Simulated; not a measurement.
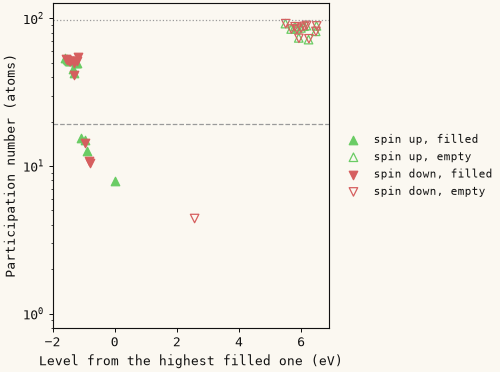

Levels near the gap of a 97-atom cell against the number of atoms over which each spreads (dotted: all atoms; dashed: a fifth of them). Host AlN with Mg on a site of Al and interstitial H.

Calculation on Al$_{47}$N$_{48}$MgH (defect cell), 97 atoms in the cell, cell charge −1 e; a = 9.34 Å, b = 10.79 Å, c = 9.97 Å, α = 90.00°, β = 90.00°, γ = 90.00°.

Method: DFT, HSE06, PAW, plane waves, one k point, (0.25, 0.25, 0.25), 420 eV cutoff, Fermi-Dirac smearing of 0.01 eV.

### Which of these levels are localised (under the dashed line)?

8 of the 48 levels shown spread over less than a fifth of the cell; the most localised are −0.97 eV (spin down, filled, over about 14 atoms, mostly N), −0.89 eV (spin up, filled, over about 13 atoms, mostly N), −0.84 eV (spin down, filled, over about 11 atoms, mostly N), −0.79 eV (spin down, filled, over about 10 atoms, mostly N), 0.00 eV (spin up, filled, over about 8 atoms, mostly N) and 2.57 eV (spin down, empty, over about 4 atoms, mostly H).

### How far apart are the highest filled and the lowest empty level?

The lowest empty level lies 2.57 eV above the highest filled one.

### What is the spin state?

The cell's moment is 1.0 μB.

One k point in a finite cell, so levels carry errors of tenths of an eV.

The HSE06 single point behind this (97 atoms in its input) took 13 min of wall time on 7 threads of Arm Neoverse V2. Command: `dft run in.yaml --threads 7 --pin off --max-ram 26600MiB --runs-dir r --events-out ev --progress --plain`. The host was shared, and the program was a development build.
